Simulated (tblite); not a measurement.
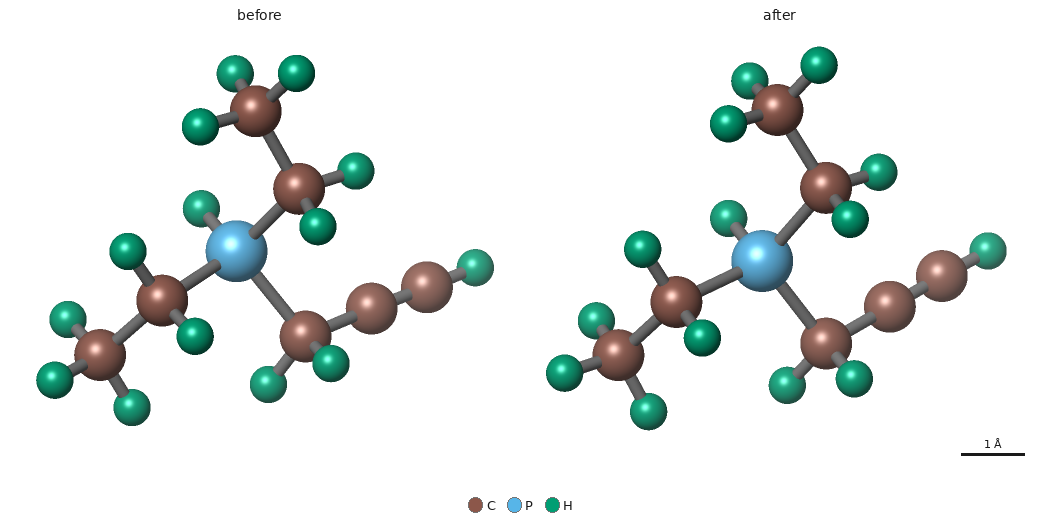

The structure of C7H14P (charge +1) before (left) and after (right) a relaxation, at one scale.

Style: ball-and-stick. Shown at a tilt.

The calculation used GFN2-xTB geometry optimisation, gas phase (tblite). 

Q: Summarise the run.

A: Over 67 geometry steps the energy falls by 6.59 kcal/mol. The largest move after the best rigid fit is that of an H atom, 0.31 Å. Largest moves by element: H 0.31 Å, P 0.28 Å, C 0.21 Å. Near-neighbour distances that change, for instance: H–P 1.402 → 1.381 Å, C–C 1.509 → 1.528 Å, C–P 1.805 → 1.816 Å, C–H 1.062 → 1.050 Å. Bond angles that change, for instance: C–P–C 103.7° → 113.1°, C–P–C 103.0° → 111.8°, C–P–H 114.8° → 106.7°. Cost: 0.6 s on 1 thread of AMD EPYC 7R13 Processor, on a shared host.
